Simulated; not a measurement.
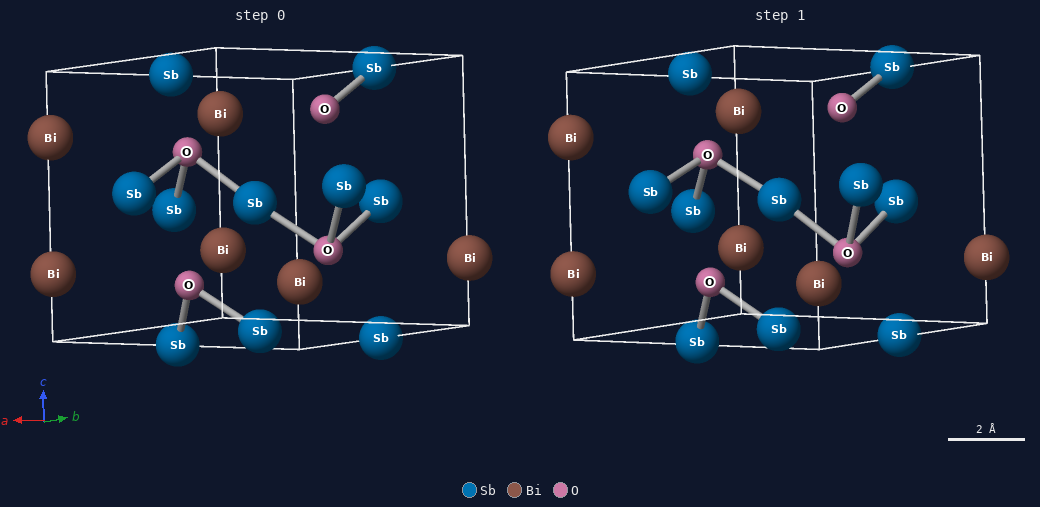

The structure of solid BiSb₃O₂ (a generated structure, set up in P1) (coarse preliminary run) before (left) and after (right) a relaxation, at one scale.

A ball-and-stick model of the cell of the calculation, seen from a free direction.

Theory: DFT PBE, scalar-relativistic, plane waves, PAW. Set-up: plane-wave cutoff 420 eV; k-point mesh 6 × 6 × 4; occupations gaussian; smearing width 0.2 eV; no spin polarisation; cell and atoms relaxed; force threshold 0.025 eV/Å; at most 60 steps.

Q: Summarise the run.

A: The run was cut off at its time limit before the relaxation converged, so the last structure is only a point on the way. The atom that moves furthest relative to the cell is a Sb atom (0.16 Å along [−2 3 1]). Largest moves by element: Sb 0.16 Å, O 0.13 Å, Bi 0.04 Å. The drawn cell changes as follows: a 6.699 → 6.688 Å (−0.2 %), b 6.423 → 6.377 Å (−0.7 %), c 7.218 → 7.147 Å (−1.0 %), α 90.7° → 89.6°, β 88.6° → 87.9°, γ 121.6° → 120.8°; the volume changes by −1.1 %. Some distances before and after: O–Sb 2.415 → 2.342 Å, O–Sb 2.234 → 2.289 Å, O–Sb 2.418 → 2.366 Å, O–Sb 2.217 → 2.265 Å. Among the angles between lasting bonds that change: Sb–O–Sb 86.7° → 79.4°, Sb–O–Sb 86.0° → 92.8°, O–Sb–O 177.8° → 171.4°. The space group stays P1 (No. 1). Over 1 geometry step the energy falls by 15.3 meV per atom. The largest force component goes from 0.51 to 0.44 eV/Å. Pressure: −0.06 GPa at the start and 0.50 GPa at the end.

Cost: the PBE cell relaxation behind this (12 atoms in its input) was stopped at its time limit after 5.5 min of wall time on one thread of Intel Xeon Platinum 8488C (Sapphire Rapids), with a peak memory of 1.4 GiB. The command was `dft run input.yaml --threads 1 --pin off --max-ram 2560MiB --backend cpu --events-out ev --progress --plain --runs-dir out`. The host was shared with other jobs. The program was a development build.
